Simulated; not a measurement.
# Au-Os stack of (100) layers: lattice stability ahead of a resistivity run, part 3 of 3

The plan: relax Au-Os stack of (100) layers, check its phonons, and, if the lattice is stable, compute its Eliashberg function and ρ(T).

DFT PBE, scalar-relativistic, plane waves, PAW; PAW set soft_1.

So far, highest frequency, solved or plainly interpolated (cm⁻¹): step 5 (phonons by linear response: q 2×2×1, k 6×6×1) 222. Also lowest frequency on the path (cm⁻¹): step 5 -270.

**6. Phonons: q 3×3×1, k 9×9×1**

An imaginary mode on so few k-points may come from the sampling, so the phonons are repeated with another q and k mesh.

Input file input.yaml:

```yaml
crystal:
  lattice:
    - [2.5966820595, 0.0, 0.0]
    - [0.0, 2.5966820595, 0.0]
    - [0.0, 0.0, 27.6317587693]
  atoms:
    - { symbol: Au, position: [0.0, 0.0, 0.1924652506] }
    - { symbol: Os, position: [0.5, 0.5, 0.2749635551] }
  periodic: [true, true, false]
kpoints:
  mp_grid: { grid: [9, 9, 1] }
hamiltonian:
  xc: pbe
  pseudopotentials: { kind: paw, paw: { folder: soft_1 } }
scf:
  occupations: { method: methfessel_paxton, width: 0.2 }
output:
  eigenvalues: true
phonons:
  method: dfpt
  qmesh: [3, 3, 1]
  temperatures: { t_max: 1000, t_step: 50 }
  qpath:
    path: [[0.0, 0.0, 0.0], [0.0, 0.5, 0.0], [0.5, 0.5, 0.0], [0.0, 0.0, 0.0]]
    npoints: 10
```

Run with:

```
> dft run input.yaml --threads 8 --pin off --max-ram 20480MiB --backend cpu --events-out ev --progress --plain --runs-dir out
```

Numbers of over 12 decimals in the logs are rounded to 6 here.

The program printed:

```text
[...]
Crystal: 2 atoms, lattice volume = 186.314 Å³
Basis set: ecut = 420 eV, 3665 PW (Γ), exchange–correlation on 36×36×384 points (8 copies of the dense FFT grid, shifted against one another)
Bands: 22, of which v1, the nominal top of the filled ones, is band 18 counted from 1 (17 counted from 0)
Symmetry: 8 space group operations
k-points: 15 of 81
[...]
SCF iter   1: F=—  HF=-24535.504568 eV  |F-HF|=—  |Δ(HF+E_count)|=         —  Δρ=5.68e-2  dr2=3.49e1  ethr=3.10e-3  ⟨swp⟩=11.8  Hψ=2646  notcnv=0
[...]
SCF iter  17: F=-24534.137959 eV  HF=-24534.137959 eV  |F-HF|=2.91e-11  |Δ(HF+E_count)|=  6.18e-11  S|Δr|=    0.00e0  Δρ=2.20e-8  dr2=9.30e-13  ethr=1.00e-12  ⟨swp⟩=14.5  Hψ=3103  notcnv=0
SCF 1 converged in 17 iterations: F = -24534.137959 eV  dr2 = 9.30e-13
[...]
SCF converged after 17 iterations
[...]
Free energy (F): -24534.137959 eV
[...]
Internal energy: -24534.133461 eV  (E = F + TS)
E sigma→0 (E₀):  -24534.136834 eV
Entropy (-TS):   -0.004498 eV (-2.249 meV/atom)
Fermi energy:    -5.677600 eV
[...]
--- Band table (eV; the first three rows and the last of 15) ---
  k-point 0: bands = [... 14 lower, -8.2136, -7.2738, -7.0213, -5.0031, -4.7489, -4.7489, -3.4079, -0.3943]
  k-point 1: bands = [... 14 lower, -8.1742, -7.2881, -6.9077, -5.9945, -4.6991, -3.8243, -3.5242, -0.1422]
  k-point 2: bands = [... 14 lower, -8.0962, -7.8821, -7.1942, -5.8752, -4.7462, -4.5839, -2.0497, 0.5940]
  k-point 14: bands = [... 14 lower, -7.5165, -5.9381, -5.4001, -2.3099, -1.5110, 0.5657, 1.7035, 4.1449]
[...]
ASR residual: 1.252e-4 → 0.000e0 eV/Å²; symmetrization residual: 1.840e-5 eV/Å²
  ASR residual per site (eV/Å²): 1.25e-4 7.76e-5
  Γ frequencies (cm⁻¹): 0.00 0.00 0.00 56.69 56.69 110.49
--- Phonons (arbitrary-q DFPT): 3 irreducible q on the 3×3×1 mesh ---
[...]
interpolated dispersion: 31 rows × 6 modes
[...]
```

The job ended after 39 s (8 threads of Arm Neoverse V2, shared host; peak memory 1.2 GiB).

This step gave:

```yaml
share_of_imaginary_modes_in_the_plain_interpolation_between_solved_wavevectors: 0.3643
highest_frequency_solved_or_plainly_interpolated: 222.2 cm⁻¹
```

Solved on the 3×3×1 mesh alone; all other wavevectors are interpolated. The phonon branches at the labelled points (cm⁻¹):

```
point  branch 1  branch 2  branch 3  branch 4  branch 5  branch 6
    Γ         0         0         0        57        57       110
    X       -98       -84       -36        63        76       222
    M       -89       -89       -35       117       209       209
    Γ         0         0         0        57        57       110
```

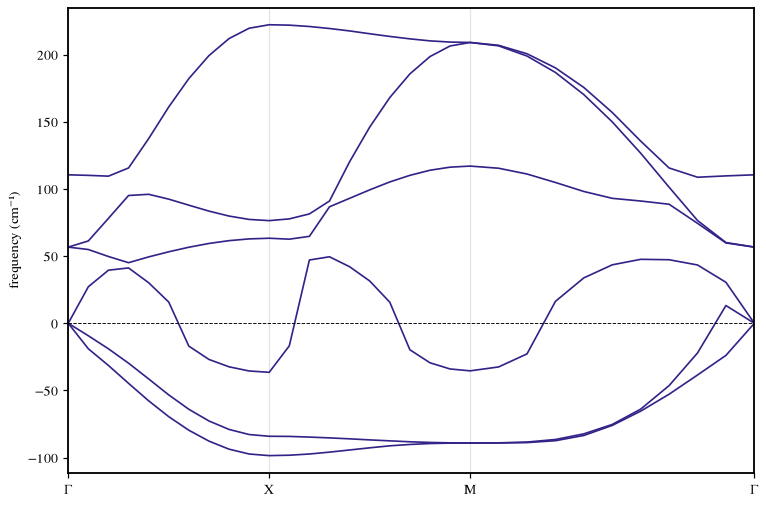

Phonon branches along the path.

Lowest modes at the softest wavevector of the mesh. The modes at q = (0.333, 0.333, 0.000) (shares of kinetic energy by element, %) (negative means imaginary):

```
mode  frequency (cm⁻¹)  Au %  Os %
   1             -86.4     0   100
   2             -85.4     4    96
   3              23.6    94     6
   4             102.5     2    98
   5             181.7   100     0
   6             185.7    99     1
```

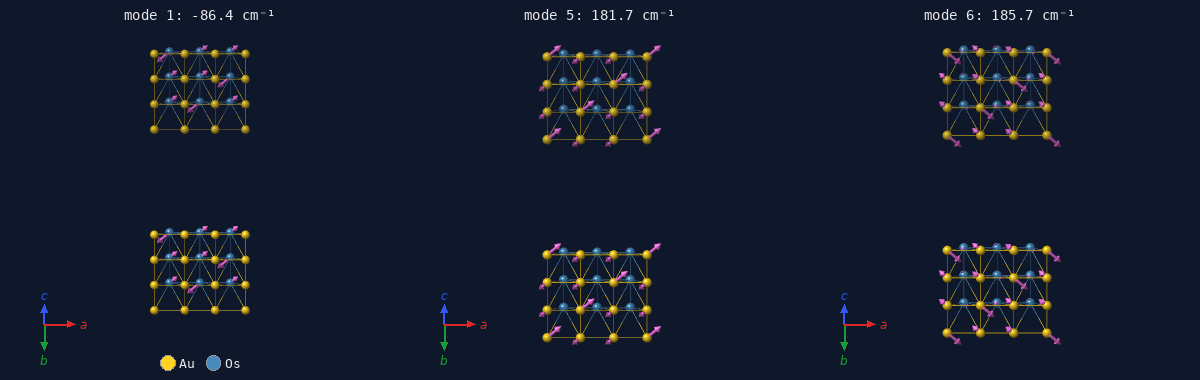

Displacement patterns of modes 1, 5 and 6 at q = (0.333, 0.333, 0.000); arrows are exaggerated. 3×3×2 cells are drawn. Some periodic images of atoms are drawn too.

The modes has structure finer than the step of the table below, so its rows give means over 20 cm⁻¹, whole bins alone (the curve runs from -108 to 238 cm⁻¹). Peaks (cm⁻¹: height): Au 48.7: 0.0372, 61.7: 0.0247, 92.3: 0.0189, 114.0: 0.0131, 142.4: 0.0120, 194.7: 0.0179, 207.8: 0.0284; Os -86.5: 0.0849, 48.7: 0.0185, 92.3: 0.0329.

Phonopy on the run's constants, 21x21x1 mesh, Gaussian sigma 2.5 cm⁻¹. Table of modes by wavenumber; means over each step; values in 1/cm⁻¹/cell:

```
wavenumber (cm⁻¹)       Au       Os
              -80  0.00192   0.0499
              -60  0.00126   0.0145
              -40  0.00382  0.00692
              -20  0.00749  0.00315
                0  0.00236   6.7e-4
               20  0.00640   9.1e-4
               40   0.0203  0.00781
               60   0.0177  0.00709
               80  0.00914   0.0145
              100   0.0102   0.0213
              120  0.00899  0.00524
              140  0.00784   2.4e-4
              160  0.00877   1.5e-4
              180   0.0108   1.2e-4
              200   0.0189   1.3e-4
              220   0.0126   8.7e-5
```

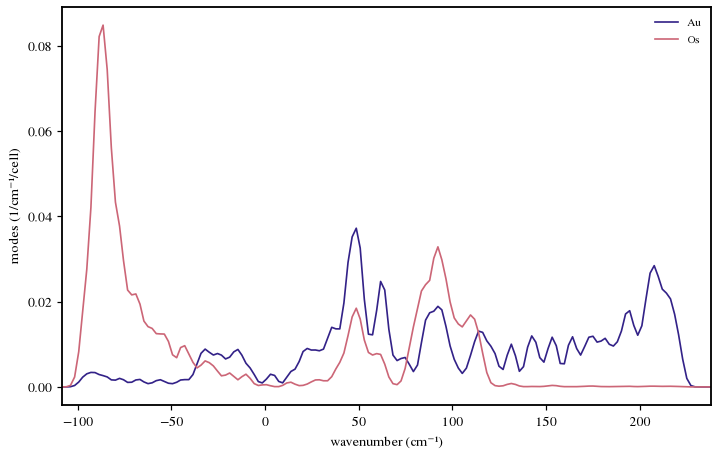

Modes, plotted against wavenumber.

No LO-TO term; unit eigenvectors of the mass-weighted matrix. Modes at Γ, with each element's share of the kinetic energy:

```
mode  frequency (cm⁻¹)  symmetry  Au %  Os %
   1               0.0   unnamed    51    49
   2               0.0   unnamed    51    49
   3               0.0   unnamed    51    49
   4              56.7         E    49    51
   5              56.7         E    49    51
   6             110.5        A1    49    51
```

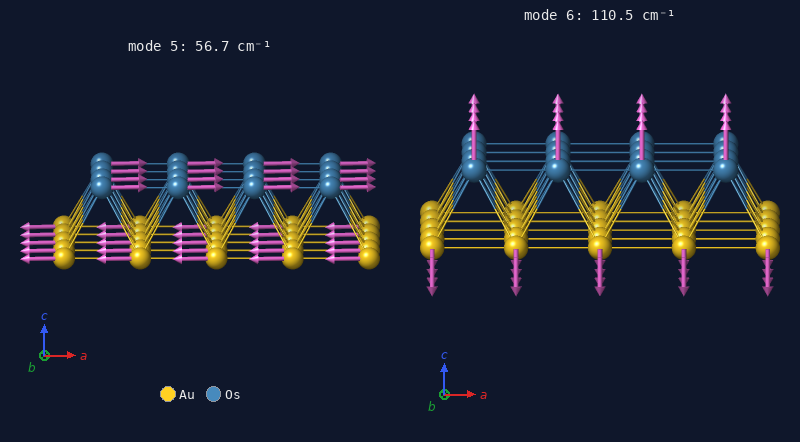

Displacement patterns of modes 5 and 6 at Γ; arrows are exaggerated. 4×4×1 cells are drawn. Some periodic images of atoms are drawn too.

Among the solved wavevectors the lowest mode, translations apart, is -86.4 cm⁻¹, imaginary.

**7. What came out**

```yaml
phonon_run_of_the_rows_without_a_label_of_their_own: PBE, q 3×3×1, k 9×9×1
softest_mode_on_the_q_mesh: -86.4 cm⁻¹ at q = (0.333, 0.333, 0)
highest_frequency_solved_or_plainly_interpolated: 222 cm⁻¹
```

The lattice is dynamically unstable at this level: a mode at q = (0.333, 0.333, 0) is imaginary, 86.4i cm⁻¹, so no harmonic coupling constant or resistivity is defined for this structure. These meshes are coarse, and single modes of a metal can move by tens of cm⁻¹ with the k mesh. The coarser mesh found an imaginary mode at another wavevector, which this mesh lacks. Spin–orbit coupling, left out here, matters for Au and Os. The structure was built by hand as an ordered model, and its stability against other phases was not tested.

[Logs are printed without paths, hosts, clocks, repeated set-up lines and the standing remarks that a program may print on its own settings, such as how far it seeks lower states.]

[Hosts, paths, dates, database ids (printed as entryN), source tags and the programs' standing remarks are cut or masked in the printed files.]
